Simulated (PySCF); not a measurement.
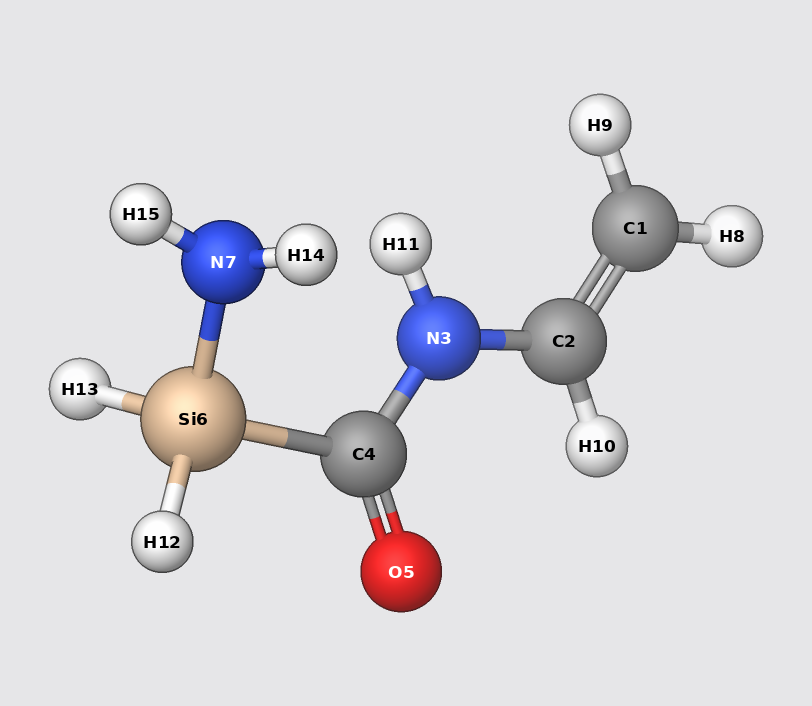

The computed structure is the end point of a GFN2-xTB optimisation. No frequency run is at hand to confirm it as a minimum. Properties computed with B3LYP/pcJ-1 indirect spin-spin coupling, non-relativistic, gas phase (PySCF 2.14.0). Isotopes: 13C, 1H, 15N, 17O, 29Si.

Give the spin–spin coupling constants of these pairs, with the number of bonds between them: C2/N3, C4/Si6, Si6/H12, Si6/N7, Si6/H13, N3/Si6, C4/N7, N7/H13, N7/H12, N3/H8, N3/H12, N3/H9.

```json
{"pair": "C2, N3", "bonds apart": "1", "J (Hz)": "−15.6"}
{"pair": "C4, Si6", "bonds apart": "1", "J (Hz)": "−97.3"}
{"pair": "Si6, H12", "bonds apart": "1", "J (Hz)": "−240.9"}
{"pair": "Si6, N7", "bonds apart": "1", "J (Hz)": "6.4"}
{"pair": "Si6, H13", "bonds apart": "1", "J (Hz)": "−222.9"}
{"pair": "N3, Si6", "bonds apart": "2", "J (Hz)": "15.8"}
{"pair": "C4, N7", "bonds apart": "2", "J (Hz)": "−4.9"}
{"pair": "N7, H13", "bonds apart": "2", "J (Hz)": "−7.8"}
{"pair": "N7, H12", "bonds apart": "2", "J (Hz)": "−0.7"}
{"pair": "N3, H8", "bonds apart": "3", "J (Hz)": "−7.0"}
{"pair": "N3, H12", "bonds apart": "3", "J (Hz)": "−1.4"}
{"pair": "N3, H9", "bonds apart": "3", "J (Hz)": "−3.7"}
```

The geometry is semi-empirical. Around Si such bond lengths and angles can be off by a tenth of an ångström or more and by several degrees, and values that hang on the shape move with them.

Time and hardware: the B3LYP/pcJ-1 indirect spin-spin coupling run behind this (15 atoms in its input) needed 2.5 min of wall time on one thread of Intel Xeon at 2.5 GHz, with a peak memory of 1.2 GiB. The host was shared, so the time is rough.
